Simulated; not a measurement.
# Transmission over the surface Brillouin zone: Pt(111) / three layers of Zn(0001) / Pt(111)

Electrons pass Pt(111) / three layers of Zn(0001) / Pt(111) along the stacking direction (PBE). Each point is one wave vector in the plane, which is kept on the way through; one spin is counted, at 0.01 eV from the Fermi level. The mesh has 30 × 30 points. All parts share one lattice in the plane, so those that would have another are stretched or squeezed there. The atoms stand where they were built, without relaxation. Spin–orbit coupling is left out.

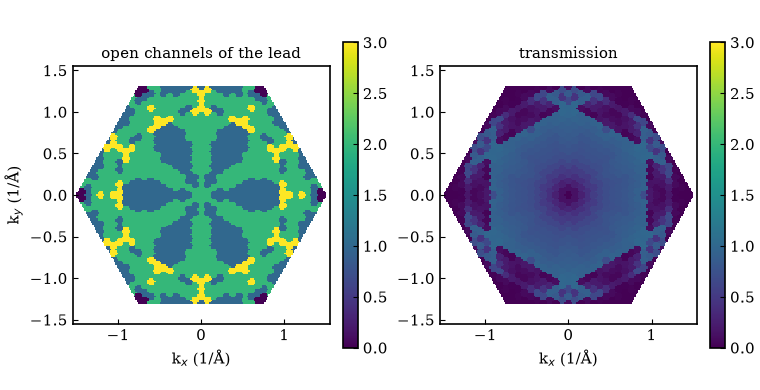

Averaged over the zone the lead offers 1.71 channels a cell and 0.54 passes, 31 %.

Unless a measurement is named, the values are calculated.

Run time: 1.8 min on 4 threads of Arm Neoverse V2, shared host (SCF and transmission, PBE, Zn3Pt8, 11 atoms, k-mesh 15×15×1, cutoff 420 eV).
